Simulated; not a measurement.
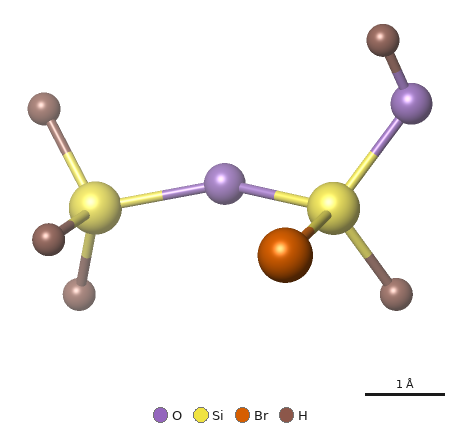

Starting structure of Si2H5O2Br. A ball-and-stick model, seen at a tilt.

The start comes from PBE-D4/def2-SVP.

These are results of RKS PBE0-D4/def2-TZVP, not measurements.

Input
```yaml
crystal:
  periodic: [false, false, false]
  atoms:
    - {symbol: O, position_ang: [-0.633751, -0.140520, 2.513395]}
    - {symbol: Si, position_ang: [-0.781485, 0.502622, 0.991721]}
    - {symbol: Br, position_ang: [0.321045, 2.457364, 0.831808]}
    - {symbol: O, position_ang: [-0.148437, -0.518283, -0.148335]}
    - {symbol: Si, position_ang: [0.647512, -0.651164, -1.624221]}
    - {symbol: H, position_ang: [0.270721, -0.323187, 2.825707]}
    - {symbol: H, position_ang: [-2.235572, 0.734352, 0.781633]}
    - {symbol: H, position_ang: [1.463442, 0.581760, -1.894736]}
    - {symbol: H, position_ang: [-0.363608, -0.840277, -2.720432]}
    - {symbol: H, position_ang: [1.543232, -1.853868, -1.553540]}
basis:
  gaussian: {orbitals: def2-TZVP}
hamiltonian: {xc: pbe0, dispersion: d4}
relax: {f_tol: 0.005, max_steps: 150}
```

> Where does the relaxation end?

Over 64 accepted moves (72 points after the start) the energy falls by 9.99 kJ/mol. The largest force component goes from 0.83 to 0.0032 eV/Å. The line search rejected the trial steps at points 31, 32, 35, 37, 51, 52, 66, 68 of the run, counted from 0. The forces were under the threshold at step 33 (counted from 0), but the run went on from there. The atom that moves furthest after the best rigid fit is H8 (1.17 Å). Largest moves by element: H 1.17 Å, Br 0.78 Å, O 0.34 Å, Si 0.17 Å. Some distances before and after: O4–Si5 1.682 → 1.645 Å, O1–Si2 1.659 → 1.623 Å, Si2–Br3 2.250 → 2.228 Å, Si2–H7 1.487 → 1.468 Å. Among the angles between lasting bonds that change: Si2–O1–H6 116.7° → 119.3°. Among other motions, groups turn about O4–Si5 by about 40°, Si2–O4 by about 25°. The run took roughly 13 core-minutes on a shared host.

Step by step:

```
step  E − E(0), kJ/mol  largest force component, eV/Å      note
   0              0.00                         0.8292          
   1             -7.09                         0.6501          
   2             -9.08                         0.1077          
   3             -9.19                         0.0559          
   4             -9.38                         0.1280          
   5             -9.51                         0.0718          
   6             -9.53                         0.0147          
   7             -9.53                         0.0358          
   8             -9.54                         0.0112          
   9             -9.54                         0.0090          
  10             -9.55                         0.0119          
  13             -9.55                         0.0081          
  17             -9.56                         0.0132          
  20             -9.56                         0.0076          
  23             -9.56                         0.0399          
  26             -9.58                         0.0459          
  30             -9.62                         0.0087          
  33             -9.63                         0.0045          
  36             -9.66                         0.0207          
  39             -9.67                         0.0288          
  43             -9.76                         0.0401          
  46             -9.82                         0.0494          
  49             -9.88                         0.0155          
  52             -8.00                         0.5684  rejected
  56             -9.95                         0.0116          
  59             -9.97                         0.0206          
  62             -9.98                         0.0077          
  65             -9.98                         0.0071          
  69             -9.99                         0.0079          
  72             -9.99                         0.0032
```

The structure at the end:

```xyz
10

O    -0.3294    0.0046    2.4545
Si   -0.8653    0.3524    0.9623
Br   -0.3514    2.4577    0.4458
O    -0.2107   -0.5983   -0.1684
Si    0.6964   -0.6497   -1.5398
H     0.5735    0.2230    2.6913
H    -2.3242    0.1950    0.9884
H     2.0745   -0.1792   -1.2516
H     0.0870    0.2039   -2.5888
H     0.7327   -2.0606   -1.9908
```

The end point in the same view:

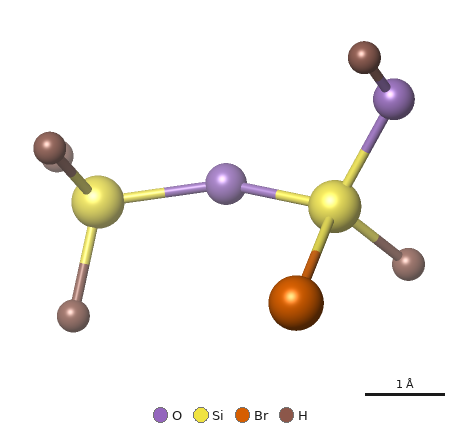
